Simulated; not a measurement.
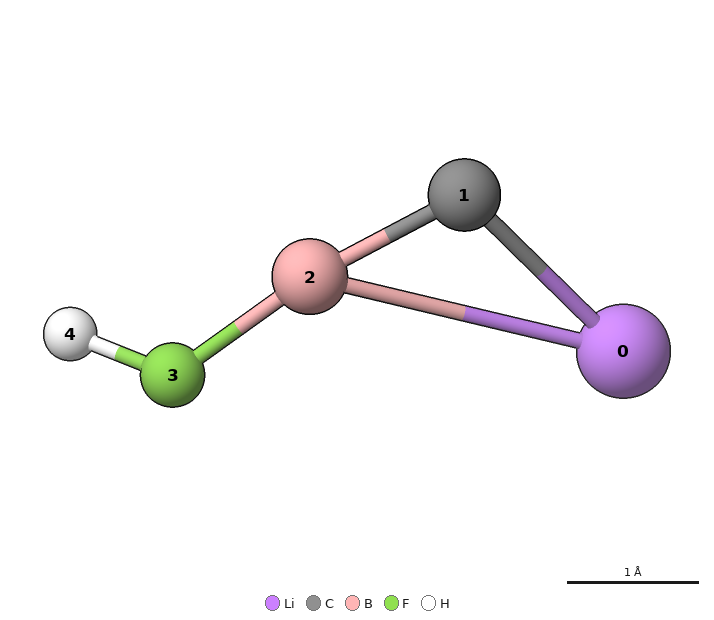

The structure as it stands in the input. Atoms are numbered from 0, in the order of the input.

Input:

```yaml
crystal:
  periodic: [false, false, false]
  atoms:
    - {symbol: Li, position_ang: [-0.860175, 1.095143, 1.226854]}
    - {symbol: C, position_ang: [0.488817, 0.351553, 0.086350]}
    - {symbol: B, position_ang: [-0.141126, -0.683374, -0.493100]}
    - {symbol: F, position_ang: [-0.915955, -1.636823, -0.948805]}
    - {symbol: H, position_ang: [-0.670741, -2.512358, -0.986331]}
basis:
  gaussian: {orbitals: def2-SVP}
hamiltonian: {xc: pbe, dispersion: d4}
relax: {f_tol: 0.03, max_steps: 250}
```

Command:

```sh
dft run in.yaml --threads 2 --pin off --events-out ev --progress --plain --max-ram 4352MiB
```

What the program printed (its end):

```
654 factors; their error is unknown
mean field -4641.46358001 eV, -170.5706404684 hartree, gradient 6.7e-6 eV, S^2 0.000000; 1 other end points of the search recorded, 0 dependent functions left out
the calculation of the forces begins
reference -4641.46362852 eV, -170.5706422511 hartree; 12, 12 occupied and 44, 44 virtual orbitals, 654 factors
Total energy: -4641.53048357 eV, -170.5730991288 hartree
Atom 0 at    -0.522569     0.826075     0.853122 Å, force     0.000422    -0.000035    -0.000072 eV/Å
Atom 1 at     0.197398    -0.665505    -0.109367 Å, force     0.007306     0.001507     0.003221 eV/Å
Atom 2 at    -0.926455    -1.188011    -0.681229 Å, force    -0.006562     0.001644    -0.000988 eV/Å
Atom 3 at    -2.124312    -1.522968    -1.130340 Å, force    -0.003048    -0.003392    -0.002516 eV/Å
Atom 4 at     1.276758    -0.835450    -0.047218 Å, force     0.001882     0.000277     0.000356 eV/Å
Dipole moment:    -0.220521     0.959456     0.660771 e Å
```

The run behind this (5 atoms in its input) took 33 s of wall time on 2 threads of Arm Neoverse V1. The host was shared, so the time is rough. The program was a development build.
